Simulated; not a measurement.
# ClH5OSiSn (SMILES [SiH3][O][SnH2][Cl]): what the fields show

```yaml
atoms:
  - { symbol: Si, position_ang: [-0.2197, 1.5787, -0.3384] }
  - { symbol: O, position_ang: [-0.3523, 0.2847, 0.6549] }
  - { symbol: Sn, position_ang: [0.1567, -1.5903, 0.6105] }
  - { symbol: Cl, position_ang: [0.7381, -2.0310, -1.5956] }
  - { symbol: H, position_ang: [-1.0696, 1.4191, -1.5491] }
  - { symbol: H, position_ang: [-0.6679, 2.7765, 0.4172] }
  - { symbol: H, position_ang: [1.1893, 1.7787, -0.7770] }
  - { symbol: H, position_ang: [-1.2300, -2.4871, 0.9913] }
  - { symbol: H, position_ang: [1.5438, -1.7755, 1.5690] }
```

Geometry: PBE0-D4/def2-TZVP; core potentials replace the inner electrons of Sn.

All numbers below come from RKS PBE0-D4/def2-TZVPP.

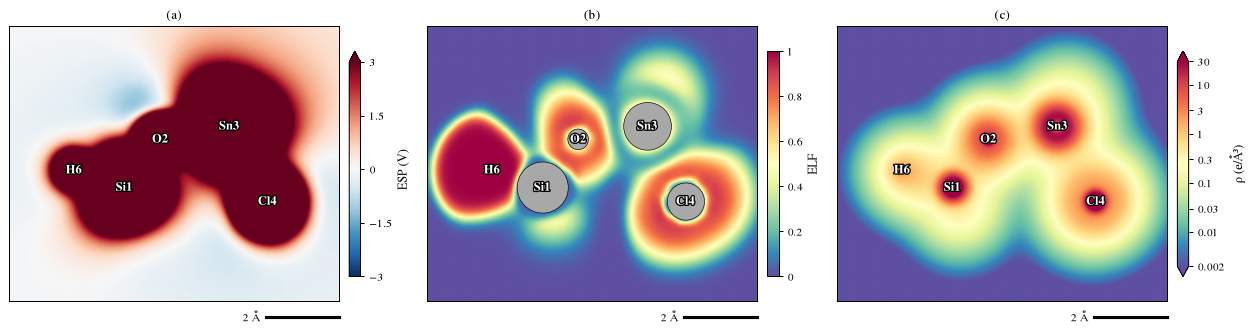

Figure 1. (a) electrostatic potential; (b) ELF; (c) electron density on the plane of atoms O2, Si1 and H6. Grey discs cover the atomic cores in the ELF map.

**Read the bonding off the picture.**

- The plane passes through Si, O, Sn, Cl and H nuclei.
- Si–O (1.64 Å): the density is about 1.2 e/Å³ at the midpoint; the ELF peaks at about 0.85 between the atoms; a shared but strongly polarised pair.
- Sn–O (1.94 Å): ρ is about 0.85 e/Å³ halfway; the ELF peaks at about 0.80 in the valence shell of O, 0.6 Å from its nucleus, and drops to about 0.15 between the two atoms.
- Sn–Cl (2.32 Å): the density is about 0.62 e/Å³ at the midpoint; the ELF peaks at about 0.80 in the valence shell of Cl, 0.9 Å from its nucleus, and drops to about 0.15 between the two atoms.
- Si–H (1.49 Å): the density is about 0.83 e/Å³ at the midpoint; the ELF climbs to about 1 towards the hydrogen, as it does in any bond to H.
- The ELF also peaks beside Cl4 and O2, away from the bonds: lone-pair regions.
- In this plane, outside the dense part of the molecule, the potential is most negative (−1.2 V) near O2.

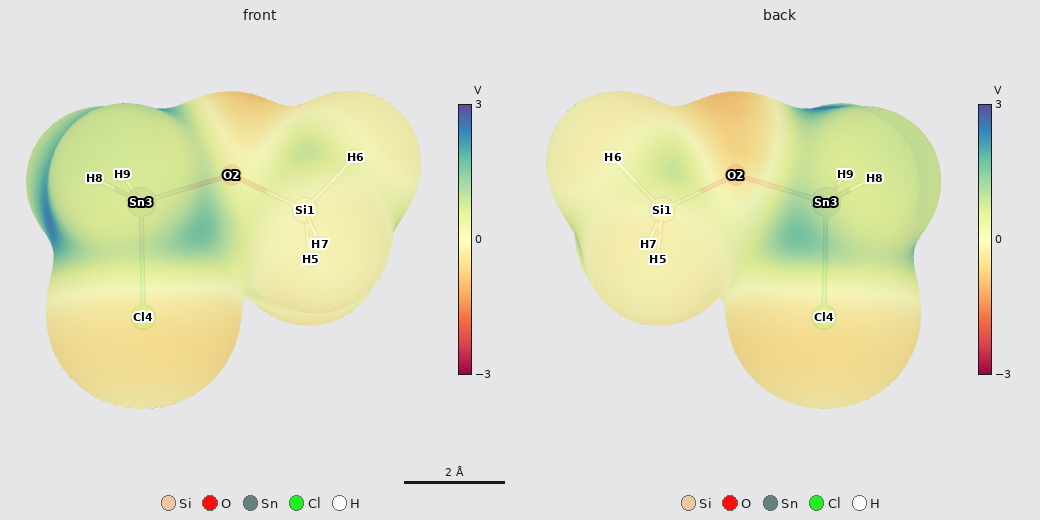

Figure 2. The electrostatic potential painted on the density surface at 0.002 e/bohr³, seen from the front and from behind; red is negative and blue positive.

**Where is the surface potential most negative and most positive?**

The most negative region (about −0.8 V) lies over O2, the most positive (about +2.4 V) over Sn3.

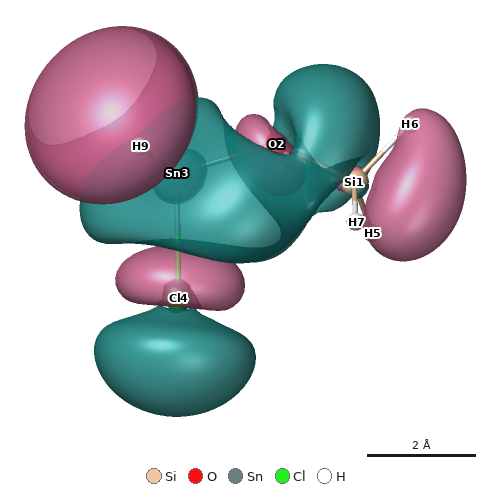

Figure 3. The LUMO at ±0.04 Å⁻³ᐟ² (teal and pink are the two phases), seen across its widest extent.

**Describe this orbital and give its energy.**

By Hirshfeld shares it lies mainly on Sn3 (about 40 %), Cl4 (about 20 %), H9 (about 10 %), H8 (about 10 %), O2 (about 10 %) and Si1 (about 5 %). Its energy is −1.03 eV.

Timing: the PBE0-D4/def2-TZVPP single point behind this (9 atoms in its input) took 1.9 s on 4 threads of Intel Xeon Platinum 8581C. The command was `dft run in.yaml --threads 4 --pin off --events-out ev --progress --plain --max-ram 10444MiB`. The host was shared with other jobs. The program was a development build.
